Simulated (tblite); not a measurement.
# GFN1-xTB run of SiN2H6O (SMILES N[SiH](N)O)

Aim: the vertical ionisation energy of SiN2H6O at GFN1-xTB, from 2 runs. 

Program for the calculation: tblite 0.8.0.

**1. The system as given**

SiN2H6O has 10 atoms, charge 0, and is taken as a singlet. SMILES: `N[SiH](N)O`. Geometry: relaxed at PBE0-D4/def2-TZVP. This is one conformer, not always the lowest.

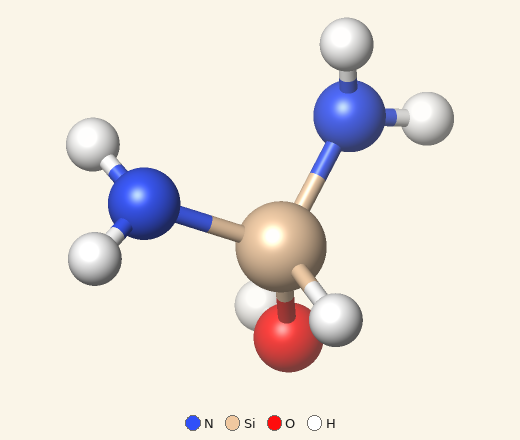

The structure, seen from a chosen angle (nitrogen blue, silicon light orange, oxygen red, hydrogen white).

**2. Energy and gradient at GFN1-xTB**

molecule.xyz

```xyz
10

N     -0.775500     1.215500    -0.137800
Si     0.492300     0.085700     0.087100
N     -0.248600    -1.249800     0.847400
O      1.206700    -0.118300    -1.384200
H     -0.620700     2.036300    -0.700200
H     -1.413200     1.405300     0.618200
H      1.642700     0.459500     0.944000
H     -1.123500    -1.625000     0.519700
H      0.302300    -1.942900     1.325300
H      0.620800    -0.317400    -2.116600
```

script.py

```python
import json
import numpy as np
from ase.io import read
from tblite.ase import TBLite
from ase.units import Hartree
from ase.units import Debye

system = read("molecule.xyz")
start = system.get_positions()

system.calc = TBLite(method="GFN1-xTB", charge=0, accuracy=0.1, spin_polarization=1.0)
print(f"Potential energy: {system.get_potential_energy() / Hartree:.6f} Eh")
print(f"Dipole: {np.linalg.norm(system.get_dipole_moment()) / Debye:.4f} D")
for a, q in zip(system, system.get_charges()):
    print(f"{a.symbol}{a.index + 1} {q:+.4f}")
print("Forces (eV/angstrom):")
for a, F in zip(system, system.get_forces()):
    print(f"{a.symbol:<2} {F[0]:11.6f} {F[1]:11.6f} {F[2]:11.6f}")
json.dump(dict(energy=system.get_potential_energy(), forces=system.get_forces().tolist(), dipole=system.get_dipole_moment().tolist(), charges=system.get_charges().tolist(),
               symbols=system.get_chemical_symbols(), start=start.tolist(), final=system.positions.tolist()), open("results.json", "w"))
```

Launch:

```
$ python script.py
```

The log of the run:

```text
------------------------------------------------------------
  cycle        total energy    energy error   density error
------------------------------------------------------------
      1     -16.18876721374  -1.6337385E+01   4.6660102E-01
      2     -16.33725635066  -1.4848914E-01   2.2954628E-01
      3     -16.34407943476  -6.8230841E-03   6.8995039E-02
      4     -16.34599655506  -1.9171203E-03   2.4169146E-02
      5     -16.34704382585  -1.0472708E-03   7.5854639E-03
      6     -16.34742052394  -3.7669809E-04   2.3339005E-03
      7     -16.34745534587  -3.4821932E-05   1.8833428E-04
      8     -16.34745545799  -1.1211502E-07   7.1836123E-05
      9     -16.34745548256  -2.4571083E-08   2.5501844E-05
     10     -16.34745548643  -3.8719037E-09   2.7087890E-06
     11     -16.34745548646  -2.4545699E-11   8.1208667E-07
------------------------------------------------------------

 total:                                   0.020 sec
Potential energy: -16.347455 Eh
Dipole: 2.9392 D
N1 -0.4924
Si2 +0.4408
N3 -0.5014
O4 -0.5310
H5 +0.1988
H6 +0.1974
H7 -0.0639
H8 +0.1994
H9 +0.1999
H10 +0.3523
Forces (eV/angstrom):
N     0.072735    0.202630    0.293362
Si    1.314576    0.253327    0.212928
N     0.039708   -0.212951   -0.140926
O    -0.696228   -0.066755    0.093766
H    -0.272345    0.039526    0.000861
H    -0.156176    0.185413   -0.186500
H    -0.538842   -0.124194   -0.404179
H    -0.058297   -0.170564    0.289472
H    -0.250920   -0.145129    0.098990
H     0.545790    0.038697   -0.257773
```

Run time: 1.5 s. Hardware: 1 thread of Intel Xeon at 2.50GHz (Skylake/Cascade Lake), shared host; peak memory 0.091 GiB.

**3. The doublet cation, same level**

script.py

```python
import json
import numpy as np
from tblite.interface import Calculator
from tblite.interface import symbols_to_numbers

geometry = """
N     -0.775500     1.215500    -0.137800
Si     0.492300     0.085700     0.087100
N     -0.248600    -1.249800     0.847400
O      1.206700    -0.118300    -1.384200
H     -0.620700     2.036300    -0.700200
H     -1.413200     1.405300     0.618200
H      1.642700     0.459500     0.944000
H     -1.123500    -1.625000     0.519700
H      0.302300    -1.942900     1.325300
H      0.620800    -0.317400    -2.116600
"""
lines = [l.split() for l in geometry.strip().splitlines()]
symbols = [l[0] for l in lines]
numbers = np.array(symbols_to_numbers(symbols))
positions = np.array([l[1:4] for l in lines], float) / 0.52917721

calc = Calculator("GFN1-xTB", numbers, positions, charge=1, uhf=1)
calc.set("accuracy", 0.1)
calc.add("spin-polarization", 1.0)
wfn = calc.singlepoint()

print(f"E(total): {wfn.get('energy') * 2625.4996:.8f} kJ/mol")
eps = np.atleast_2d(wfn.get("orbital-energies")) * 27.211386
occ = np.atleast_2d(wfn.get("orbital-occupations"))
filled = occ.sum(axis=0) if eps.shape[0] == 1 else occ[0]
homo = np.nonzero(filled > 0.5)[0].max()
print("  MO   occupation   energy/eV")
for i in range(max(0, homo - 4), min(eps.shape[1], homo + 5)):
    print(f"{i + 1:4d} {filled[i]:10.4f} {eps[0, i]:12.4f}")
mu = wfn.get("dipole") * 2.541746
print(f"|mu|: {np.linalg.norm(mu):.4f} D, components " + " ".join(f"{c:.4f}" for c in mu))
q = wfn.get("charges")
g = wfn.get("gradient")
print("atom     charge      dE/dx        dE/dy        dE/dz   (Eh/bohr)")
for i, s in enumerate(symbols):
    print(f"{s:<2}{i + 1:<3} {q[i]:9.4f} {g[i, 0]:12.7f} {g[i, 1]:12.7f} {g[i, 2]:12.7f}")
print(f"gradient norm {np.linalg.norm(g):.6f} Eh/bohr")
out = {k: np.asarray(wfn.get(k)).tolist() for k in ("energy", "gradient", "charges", "dipole", "orbital-energies", "orbital-occupations")}
out.update(symbols=symbols, positions=(positions * 0.529177210903).tolist())
json.dump(out, open("results.json", "w"))
```

Launch:

```
$ python script.py
```

The log of the run:

```text
------------------------------------------------------------
  cycle        total energy    energy error   density error
------------------------------------------------------------
      1     -15.49749969069  -1.5646117E+01   4.9276994E-01
      2     -15.70036190978  -2.0286222E-01   2.6488543E-01
      3     -15.70454773796  -4.1858282E-03   2.3108840E-01
      4     -15.79467567544  -9.0127937E-02   1.1432757E-01
      5     -15.79853188312  -3.8562077E-03   1.1066936E-01
      6     -15.79395884797   4.5730351E-03   1.1867756E-01
      7     -15.81127696333  -1.7318115E-02   8.7208176E-02
      8     -15.83263047622  -2.1353513E-02   2.1103683E-02
      9     -15.83306951517  -4.3903895E-04   1.6062336E-02
     10     -15.83131164167   1.7578735E-03   2.9471702E-02
     11     -15.83346001933  -2.1483777E-03   1.1212429E-02
     12     -15.83380657023  -3.4655090E-04   2.4586689E-03
     13     -15.83382139056  -1.4820330E-05   1.0186510E-03
     14     -15.83382392192  -2.5313651E-06   4.2413597E-04
     15     -15.83382436107  -4.3914777E-07   1.5752024E-04
     16     -15.83382443035  -6.9281541E-08   2.8087085E-06
     17     -15.83382443004   3.1087666E-10   1.0747779E-05
     18     -15.83382443038  -3.3498182E-10   2.9402114E-07
------------------------------------------------------------

 total:                                   0.029 sec
E(total): -41571.69970843 kJ/mol
  MO   occupation   energy/eV
   9     1.0000     -19.6713
  10     1.0000     -19.2329
  11     1.0000     -18.4228
  12     1.0000     -17.8378
  13     1.0000     -17.7078
  14     0.0000      -9.2974
  15     0.0000      -8.8053
  16     0.0000      -8.3883
  17     0.0000      -7.9311
|mu|: 3.1538 D, components -3.0124 -0.5198 0.7759
atom     charge      dE/dx        dE/dy        dE/dz   (Eh/bohr)
N 1     -0.3201    0.0025617   -0.0072612   -0.0106910
Si2      0.5772   -0.0515390   -0.0068841    0.0206085
N 3     -0.3209    0.0066534    0.0096989   -0.0039889
O 4     -0.4738    0.0258378    0.0028451   -0.0243948
H 5      0.2689    0.0041218   -0.0053914    0.0020975
H 6      0.2603    0.0076770   -0.0051719    0.0016581
H 7      0.0645    0.0111362   -0.0022024    0.0074603
H 8      0.2650    0.0042453    0.0069702   -0.0026698
H 9      0.2713    0.0019663    0.0067165   -0.0039389
H 10     0.4075   -0.0126605    0.0006803    0.0138589
gradient norm 0.074441 Eh/bohr
```

It took 0.35 s on 1 thread of Intel Xeon at 2.50GHz (Skylake/Cascade Lake), shared host.

**4. Outcome**

Level: GFN1-xTB.

```
                                          quantity         value
                     singlet SiN2H6O: total energy  -16.34746 Eh
                    singlet SiN2H6O: dipole moment        2.94 D
         singlet SiN2H6O: largest force on an atom    1.356 eV/Å
                      doublet cation: total energy  -15.83382 Eh
              doublet cation: HOMO energy (α spin)     -17.71 eV
              doublet cation: LUMO energy (α spin)      -9.30 eV
          doublet cation: largest force on an atom    2.876 eV/Å
vertical ionisation energy (to the doublet cation)     13.977 eV
```

**Reading.** Removing an electron at fixed nuclei costs 13.98 eV (1349 kJ/mol). The largest force (singlet SiN2H6O) is 1.36 eV/Å: the shape isn't a stationary point for this species at this level. No empirical shift is applied, and without it xTB methods put this difference several eV too high. Mulliken charges (singlet SiN2H6O) run from -0.53 on O4 to +0.44 on Si2. Mulliken charges (doublet cation) run from -0.47 on O4 to +0.58 on Si2.
